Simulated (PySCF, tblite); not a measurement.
# C₅H₈BNS: geometry, infrared bands and NMR shifts

Wanted: the infrared bands and NMR shifts of C₅H₈BNS (`[BH3-][S@+](C)[C@@H](C#C)C#N`), by calculation.

Programs: tblite 0.8.0 and PySCF 2.14.0, with density-fitted response routines of our own. Each step states its level of theory. These are calculated values for one molecule in the gas phase, unless marked as measured. Atoms count from 0, in the outputs and in this text.

### 1 The starting structure

16 atoms, charge 0, multiplicity 1; geometry from: force field or distance geometry start.

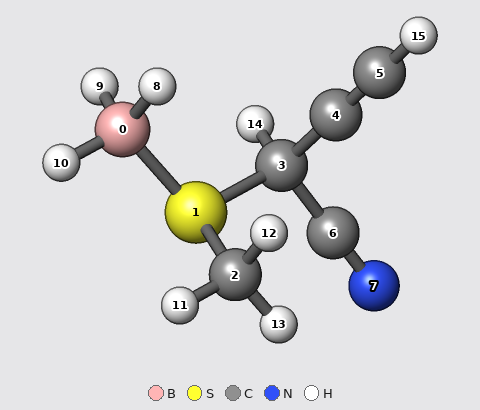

The starting geometry (boron pink, sulfur yellow, carbon grey, nitrogen blue, hydrogen white), atoms numbered.

### 2 Relaxing the molecule with GFN2-xTB

Job settings and geometry (Å):

```
{"job": {"kind": "relax", "xc": "GFN2-xTB", "basis": "xTB"}, "charge": 0, "multiplicity": 1}
B     -1.656600     1.223000    -0.592300
S     -0.787700    -0.403100    -0.543900
C     -0.982800    -1.162800     1.070200
C      0.941800    -0.202600    -0.953800
C      1.625500     0.564700     0.100700
C      2.181800     1.206400     0.945000
C      1.573600    -1.523200    -1.074100
N      2.076700    -2.561800    -1.165200
H     -1.250700     1.926300     0.279200
H     -1.476200     1.743600    -1.641500
H     -2.836700     1.048800    -0.444600
H     -2.076400    -1.317000     1.265900
H     -0.571200    -0.496800     1.859600
H     -0.467800    -2.139600     1.085600
H      1.024100     0.332600    -1.912200
H      2.675100     1.770300     1.710000
```

The run is started by

```console
$ OMP_NUM_THREADS=1 python probes_run.py task.json out
```

One launch serves the whole session: the jobs run in the order shown.

The program printed:

```text
step      E/eV     max force
  0    -599.76726    3.025
  1    -599.95082    5.288
  2    -600.07895    3.185
  3    -600.16622    1.559
  4    -600.14158    3.267
  5    -600.19638    0.337
  6    -600.20522    0.229
  7    -600.21521    0.343
  8    -600.21970    0.264
  9    -600.22739    0.238
 10    -600.23652    0.344
 11    -600.24635    0.359
 12    -600.25357    0.295
 13    -600.25897    0.255
 14    -600.26396    0.232
 15    -600.26836    0.266
 16    -600.27160    0.168
 17    -600.27431    0.143
 18    -600.27706    0.214
 19    -600.27984    0.217
 20    -600.28192    0.114
 21    -600.28314    0.085
 22    -600.28404    0.087
 23    -600.28495    0.108
 24    -600.28592    0.105
 25    -600.28710    0.109
 26    -600.28872    0.130
 27    -600.29091    0.207
 28    -600.29330    0.203
 29    -600.29518    0.110
 30    -600.29621    0.085
 31    -600.29687    0.067
 32    -600.29747    0.072
 33    -600.29800    0.057
 34    -600.29847    0.061
 35    -600.29889    0.066
 36    -600.29923    0.059
 37    -600.29949    0.039
 38    -600.29969    0.040
 39    -600.29985    0.033
 40    -600.30001    0.039
 41    -600.30018    0.042
 42    -600.30038    0.037
 43    -600.30059    0.037
 44    -600.30078    0.038
 45    -600.30095    0.034
 46    -600.30108    0.035
 47    -600.30119    0.027
 48    -600.30128    0.022
 49    -600.30133    0.018
 50    -600.30138    0.018
 51    -600.30144    0.021
 52    -600.30150    0.024
 53    -600.30155    0.020
 54    -600.30159    0.023
 55    -600.30164    0.022
 56    -600.30169    0.020
 57    -600.30175    0.025
 58    -600.30181    0.020
 59    -600.30185    0.018
 60    -600.30189    0.021
 61    -600.30193    0.023
 62    -600.30198    0.018
 63    -600.30200    0.011
 64    -600.30202    0.011
 65    -600.30203    0.009
```

Step by step: (not every step is listed) (the energy doesn't fall at every step)

| step | energy from step 0 (eV) | largest force (eV/Å) |
| --- | --- | --- |
| 0 | 0.0000 | 3.0252 |
| 1 | -0.1836 | 5.2881 |
| 2 | -0.3117 | 3.1848 |
| 3 | -0.3990 | 1.5594 |
| 4 | -0.3743 | 3.2672 |
| 5 | -0.4291 | 0.3370 |
| 6 | -0.4380 | 0.2292 |
| 7 | -0.4479 | 0.3432 |
| 8 | -0.4524 | 0.2636 |
| 13 | -0.4917 | 0.2553 |
| 18 | -0.5098 | 0.2142 |
| 23 | -0.5177 | 0.1082 |
| 28 | -0.5260 | 0.2027 |
| 33 | -0.5307 | 0.0569 |
| 38 | -0.5324 | 0.0399 |
| 43 | -0.5333 | 0.0366 |
| 48 | -0.5340 | 0.0217 |
| 53 | -0.5343 | 0.0202 |
| 58 | -0.5346 | 0.0195 |
| 60 | -0.5346 | 0.0214 |
| 61 | -0.5347 | 0.0226 |
| 62 | -0.5347 | 0.0180 |
| 63 | -0.5347 | 0.0113 |
| 64 | -0.5348 | 0.0112 |
| 65 | -0.5348 | 0.0091 |

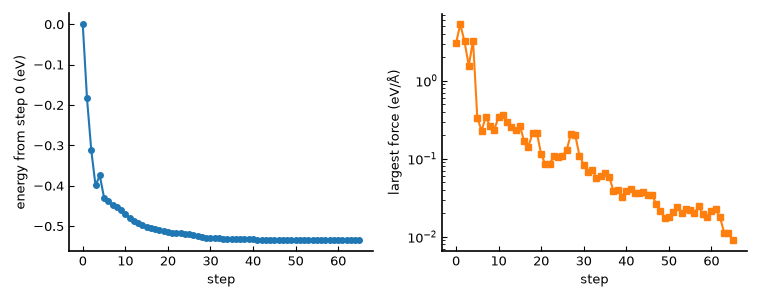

Energy and largest force along the relaxation.

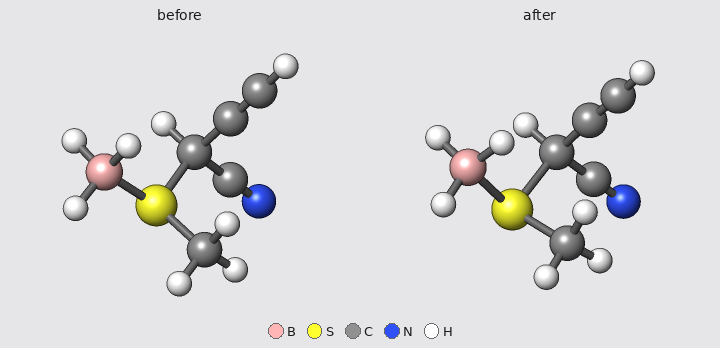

Before and after, at one scale.

Close pairs (by a distance rule), those that changed most:

| bond | before (Å) | after (Å) | change (Å) |
| --- | --- | --- | --- |
| B0–S1 | 1.844 | 1.962 | +0.117 |
| S1–C3 | 1.789 | 1.880 | +0.092 |
| C2–H11 | 1.122 | 1.085 | -0.036 |
| C3–C4 | 1.472 | 1.442 | -0.031 |
| C3–C6 | 1.469 | 1.441 | -0.027 |
| C2–H12 | 1.112 | 1.086 | -0.026 |
| C5–H15 | 1.071 | 1.049 | -0.022 |
| S1–C2 | 1.795 | 1.815 | +0.021 |

The end geometry stands in the next job.

### 3 Harmonic vibrations with GFN2-xTB

Job settings and geometry (Å):

```
{"job": {"kind": "ir", "xc": "GFN2-xTB", "basis": "xTB"}, "charge": 0, "multiplicity": 1}
B     -1.627378     1.296595    -0.541476
S     -0.925475    -0.526452    -0.719444
C     -0.892974    -1.109334     0.999205
C      0.917745    -0.248866    -0.967024
C      1.503994     0.544945     0.083957
C      1.977572     1.161674     0.994315
C      1.553374    -1.540661    -1.038456
N      2.042806    -2.572848    -1.058751
H     -1.009003     1.798400     0.336625
H     -1.451774     1.772337    -1.612909
H     -2.769442     1.092534    -0.294564
H     -1.925582    -1.285071     1.283866
H     -0.458774    -0.341468     1.633129
H     -0.324866    -2.033716     1.056600
H      0.984091     0.264831    -1.931604
H      2.398085     1.736044     1.765119
```

The program printed:

```text
mode    cm-1     km/mol
  1      43.6      8.63
  2     109.9      6.24
  3     113.9      4.93
  4     136.9      3.69
  5     140.1      3.62
  6     157.9      0.24
  7     173.9      0.94
  8     217.8      1.45
  9     250.7      0.92
 10     321.5      1.78
 11     402.5      3.49
 12     438.9      2.44
 13     472.6      1.66
 14     542.6      5.41
 15     619.8     21.30
 16     664.5     25.08
 17     698.9     14.41
 18     727.9     15.03
 19     803.6      3.40
 20     824.7     16.05
 21     931.0      3.12
 22     949.2     16.35
 23     958.4      7.66
 24    1038.7      1.51
 25    1083.3     49.45
 26    1092.0    227.50
 27    1196.9      7.32
 28    1219.0     32.51
 29    1227.8     29.17
 30    1312.8      1.08
 31    1430.5      8.94
 32    1435.0      7.85
 33    2276.3      1.86
 34    2399.7    214.37
 35    2504.4    130.29
 36    2505.5    139.55
 37    2512.7    165.42
 38    2930.5      0.72
 39    3034.1      0.90
 40    3045.8      1.69
 41    3062.9      0.84
 42    3396.8     19.51
```

Which atoms move in the most intense modes:

| cm⁻¹ | km/mol | atoms |
| --- | --- | --- |
| 1083 | 49.5 | H14 74 %, C3 13 % |
| 1092 | 227.5 | H8 31 %, H10 26 %, H9 25 %, B0 11 % |
| 1219 | 32.5 | H8 52 %, H10 29 %, H9 12 % |
| 1228 | 29.2 | H9 50 %, H10 32 %, H8 11 % |
| 2400 | 214.4 | C6 59 %, N7 40 % |
| 2504 | 130.3 | H10 78 %, H8 16 % |
| 2506 | 139.6 | H8 75 %, H10 12 % |
| 2513 | 165.4 | H9 88 % |

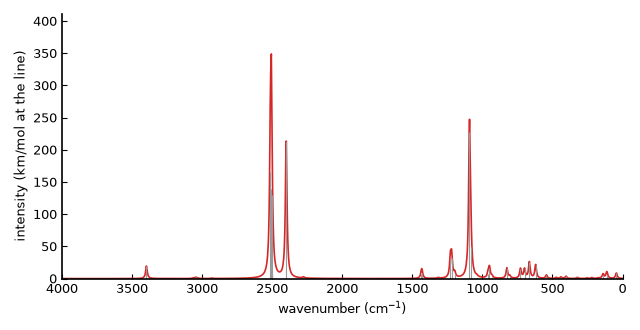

The infrared spectrum from these modes, unscaled. Lines are broadened to a width of 14 cm⁻¹ (Lorentzian).

### 4 Nuclear shieldings: PBE0/pcSseg-1

Same as in step 3 but for these lines:

```diff
@@ -1,2 +1,2 @@
-{"job": {"kind": "ir", "xc": "GFN2-xTB", "basis": "xTB"}, "charge": 0, "multiplicity": 1}
+{"job": {"kind": "nmr", "xc": "PBE0", "basis": "pcSseg-1"}, "charge": 0, "multiplicity": 1}
 B     -1.627378     1.296595    -0.541476
```

With the program's defaults for keys left out, this is: GIAO PBE0/pcSseg-1 NMR shielding, non-relativistic, gas phase.

The program printed:

```text
coarse grid: 14168 points
cycle   1  E = -672.3121829828  dE =  1.052e+00  |g| = 6.549e-01  |ddm| = 3.770e+00
cycle   2  E = -672.0308798752  dE =  2.813e-01  |g| = 1.295e+00  |ddm| = 2.032e+00
cycle   3  E = -672.4139939349  dE = -3.831e-01  |g| = 2.442e-01  |ddm| = 1.295e+00
cycle   4  E = -672.4277316345  dE = -1.374e-02  |g| = 7.031e-02  |ddm| = 2.420e-01
cycle   5  E = -672.4286827865  dE = -9.512e-04  |g| = 3.153e-02  |ddm| = 7.547e-02
cycle   6  E = -672.4288876470  dE = -2.049e-04  |g| = 1.098e-02  |ddm| = 2.752e-02
cycle   7  E = -672.4289187598  dE = -3.111e-05  |g| = 1.215e-03  |ddm| = 1.158e-02
cycle   8  E = -672.4289191015  dE = -3.417e-07  |g| = 4.261e-04  |ddm| = 1.877e-03
final grid: 132968 points
cycle   9  E = -672.4797967646  dE = -4.674e-05  |g| = 8.042e-03  |ddm| = 4.483e-02
cycle  10  E = -672.4797927495  dE =  4.015e-06  |g| = 9.075e-03  |ddm| = 1.567e-02
cycle  11  E = -672.4798132791  dE = -2.053e-05  |g| = 1.011e-03  |ddm| = 9.248e-03
cycle  12  E = -672.4798135252  dE = -2.461e-07  |g| = 3.693e-04  |ddm| = 1.345e-03
cycle  13  E = -672.4798135530  dE = -2.784e-08  |g| = 1.421e-04  |ddm| = 3.474e-04
cycle  14  E = -672.4798135578  dE = -4.764e-09  |g| = 2.753e-05  |ddm| = 1.483e-04
cycle  15  E = -672.4798135580  dE = -2.074e-10  |g| = 7.207e-06  |ddm| = 4.305e-05
converged SCF energy = -672.4798135580

GIAO shielding tensors (ppm)
atom      isotropic    diamagn.    paramagn.     s11        s22        s33       span
  0 B      128.360     190.575     -62.215    111.658    118.381    155.043     43.385
  1 S      392.967    1056.183    -663.216    197.178    362.397    619.325    422.147
  2 C      159.784     253.844     -94.061    142.706    147.813    188.832     46.126
  3 C      152.110     247.196     -95.085    136.478    148.340    171.513     35.034
  4 C      114.099     264.678    -150.579     22.390     27.256    292.652    270.262
  5 C       96.921     257.051    -160.130     18.202     31.648    240.913    222.712
  6 C       68.905     261.389    -192.484    -49.514    -39.787    296.018    345.532
  7 N      -42.803     338.329    -381.133   -213.319   -192.273    277.181    490.500
  8 H       29.856      30.529      -0.673     26.176     29.097     34.293      8.117
  9 H       29.976      29.811       0.166     26.406     27.381     36.143      9.737
 10 H       29.814      29.941      -0.128     26.512     27.360     35.569      9.057
 11 H       29.414      29.749      -0.336     24.777     26.285     37.180     12.403
 12 H       29.110      31.571      -2.461     24.829     28.656     33.845      9.016
 13 H       29.256      30.928      -1.672     24.149     26.899     36.721     12.571
 14 H       27.723      27.148       0.575     24.412     24.591     34.167      9.755
 15 H       29.367      33.616      -4.249     23.930     24.704     39.466     15.536
```

It took 2.6 min on 1 thread of Intel Xeon at 2.50GHz, shared host; peak memory 0.87 GiB.

Shifts follow as δ = σ(reference) − σ, with reference shieldings (ppm) from runs at the same level and on the same kind of geometry: ¹H TMS 31.72, ¹³C TMS 186.9, ¹⁵N NH3 267.7, ¹¹B BF3·OEt2 100.1, ³³S CS2 504. The references are single molecules in the gas phase, so shifts against H2O, NH3, PH3, H3PO4 or CFCl3 are not on the usual liquid scales and can be off by tens of ppm. Atoms listed in one row are averaged.

| atoms | environment | σ (ppm) | δ (ppm) | δ scaled to CDCl3 |
| --- | --- | --- | --- | --- |
| C6 | nitrile carbon | 68.9 | 118.0 | 113.3 |
| C5 | terminal alkyne carbon | 96.9 | 90.0 | 85.9 |
| C4 | alkyne carbon | 114.1 | 72.8 | 69.2 |
| C3 | sp3 CH bonded to S, α to a nitrile | 152.1 | 34.8 | 27.7 |
| C2 | methyl carbon bonded to S | 159.8 | 27.1 | 20.2 |
| H14 | hydrogen on an sp3 CH bonded to S, α to a nitrile | 27.72 | 3.99 | 3.87 |
| H11, H12, H13 | hydrogen on a methyl carbon bonded to S | 29.26 | 2.46 | 2.42 |
| H15 | hydrogen on a terminal alkyne carbon | 29.37 | 2.35 | 2.32 |
| H8, H9, H10 | hydrogen on a boron bonded to S | 29.88 | 1.84 | – |
| B0 | boron bonded to S, 3 H | 128.4 | -28.3 | – |
| S1 | sulfur bonded to 2 C, B | 393 | 111 | – |
| N7 | nitrile nitrogen | -42.8 | 310.5 | – |

The scaled column applies a straight-line fit of computed shieldings to shifts measured in CDCl3, with any fitted terms for Cl, Br or S neighbours (root-mean-square error 0.16 ppm for H, 1.9 ppm for C).

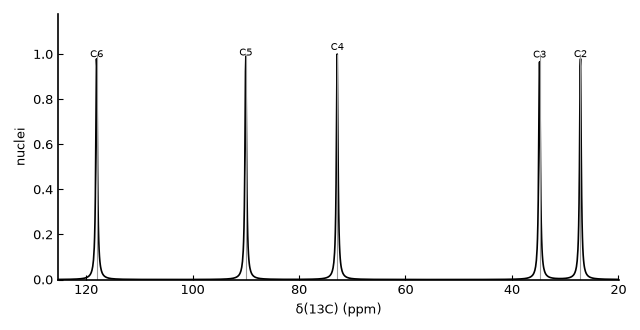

¹³C lines at the computed shifts, without couplings. Lines are broadened to a width of 0.36 ppm (Lorentzian).

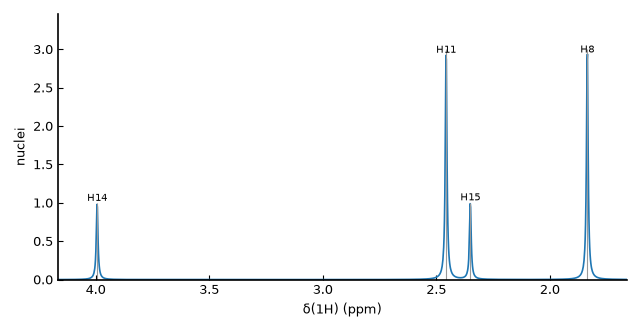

¹H lines at the computed shifts, without couplings. Lines are broadened to a width of 0.01 ppm (Lorentzian).

The run also stored atomic charges by several schemes (e):

| atoms | Mulliken | IAO | Hirshfeld | ESP fit |
| --- | --- | --- | --- | --- |
| B0 | -0.17 | -0.54 | -0.13 | -0.26 |
| S1 | 0.15 | 0.56 | 0.28 | 0.25 |
| C2 | -0.36 | -0.51 | -0.10 | -0.65 |
| C3 | -0.39 | -0.23 | 0.02 | -0.56 |
| C4 | 0.32 | -0.04 | -0.03 | 0.22 |
| C5 | -0.28 | -0.17 | -0.05 | -0.42 |
| C6 | 0.19 | 0.14 | 0.08 | 0.51 |
| N7 | -0.21 | -0.21 | -0.19 | -0.44 |

Hirshfeld charges:

B0 -0.13; S1 0.28; C2 -0.10; C3 0.02; C4 -0.03; C5 -0.05; C6 0.08; N7 -0.19; H8 -0.09; H9 -0.09; H10 -0.08; H11 0.07; H12 0.05; H13 0.06; H14 0.09; H15 0.11

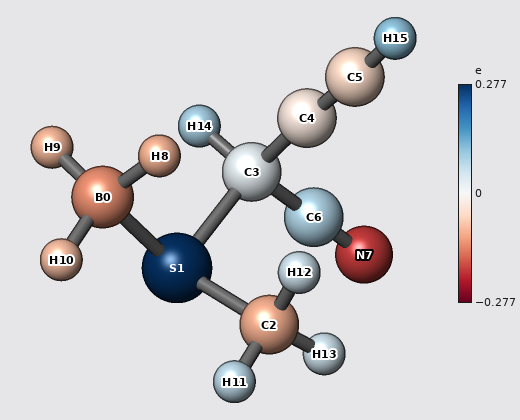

Hirshfeld charges, as colours on the atoms.

Mayer bond orders: B0–S1 0.63, S1–C2 0.96, S1–C3 0.95, C3–C4 0.94, C4–C5 2.53, C3–C6 0.97, C6–N7 3.03.

The fields below are evaluated on a grid from the run's orbitals.

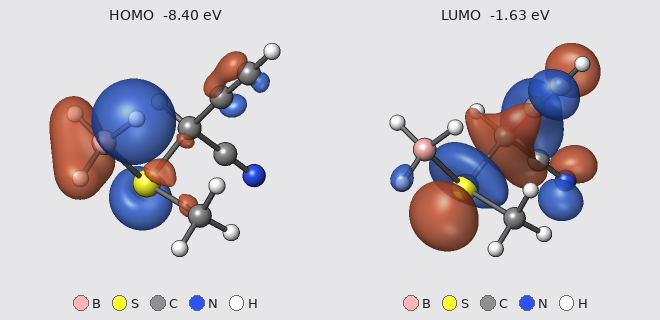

PBE0/pcSseg-1 orbitals near the gap, drawn at the value that encloses 70 % of each; the two colours are the two signs.

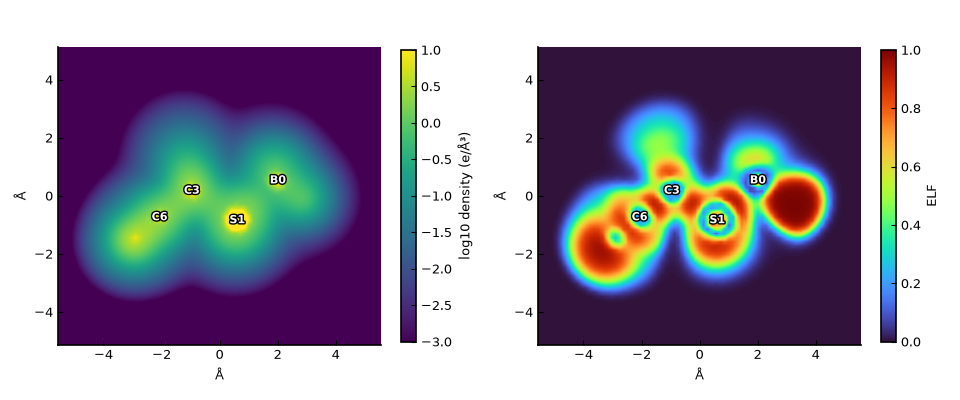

Density (left) and ELF (right) in a plane through or near 4 of the atoms.

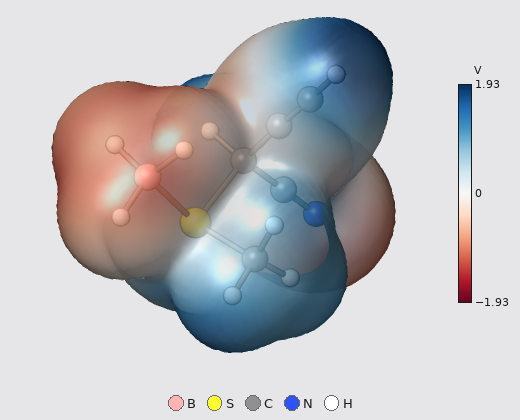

The potential that a unit positive charge feels on the 0.002 e/bohr³ surface, from -1.30 V near N7 to 1.93 V near H15.

### 5 Results

| quantity | value |
| --- | --- |
| strongest single infrared mode (GFN2-xTB) | 1092 cm⁻¹, 228 km/mol |
| zero-point energy (GFN2-xTB) | 70.6 kcal/mol |
| ¹³C shifts against TMS (PBE0/pcSseg-1) | 118.0, 90.0, 72.8, 34.8, 27.1 ppm |
| ¹H shifts against TMS (PBE0/pcSseg-1, means over atoms taken as alike) | 3.99, 2.46, 2.35, 1.84 ppm |
| ¹¹B shifts against BF3·OEt2 (PBE0/pcSseg-1) | -28.3 ppm |
| ³³S shifts against CS2 (PBE0/pcSseg-1) | 111 ppm |
| ¹⁵N shifts against NH3 (PBE0/pcSseg-1) | 310.5 ppm |
| surface potential, least and greatest | -1.30 V and 1.93 V |

In words: The optimisation took 65 steps and gained 0.535 eV; among the close pairs (by a distance rule), B0–S1 changed most, from 1.844 to 1.962 Å. No mode is imaginary among the 42: a minimum at this level. The strongest single mode, at 1092 cm⁻¹, moves mainly H8, H10 and H9. GFN2-xTB is a fitted tight-binding method: band positions and strengths are rough. Its intensities can rank the bands wrongly. The most deshielded carbon is C6 (nitrile carbon), at 118.0 ppm: this is the usual window of a C≡N carbon, which has no attached hydrogen. At PBE0/pcSseg-1: Shielding is most anisotropic at N7 (span 490 ppm, paramagnetic term -381 ppm). By nearest atom (PBE0/pcSseg-1), the HOMO sits on H8 42 %; B0 15 % and the LUMO on S1 33 %; C3, C5 about 13 % each.
